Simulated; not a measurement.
# Layer-resolved density of states of Al(533)

The density of states of Al(533), projected onto the atoms of each layer (LDA, 22 × 8 k-points in the plane). Symbols along the top name the layers, the dashed line is the Fermi level. The brightest or darkest 1 % of values share one colour.

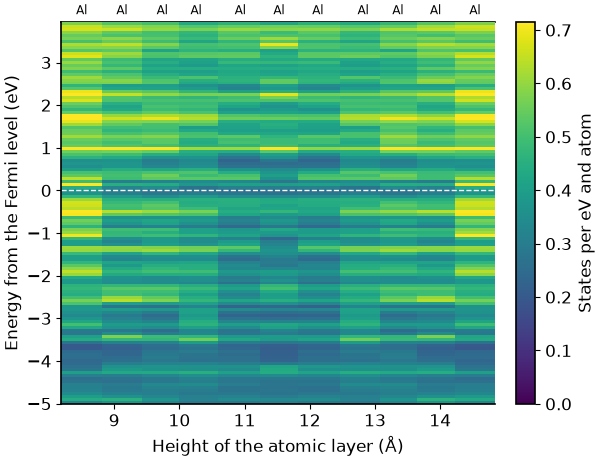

Within 1 eV of the Fermi level the lowest layer holds 0.54 states per eV and atom, the topmost 0.54 and the middle one 0.38. Near the lower face the layers keep the bulk's spacing, near the upper one they are relaxed.

Values given without a source come from calculations.

The run (SCF and DOS, LDA, Al, 11 atoms, k-mesh 22×8×1, cutoff 420 eV) took 4.7 min on 2 threads of Arm Neoverse N1, shared host.
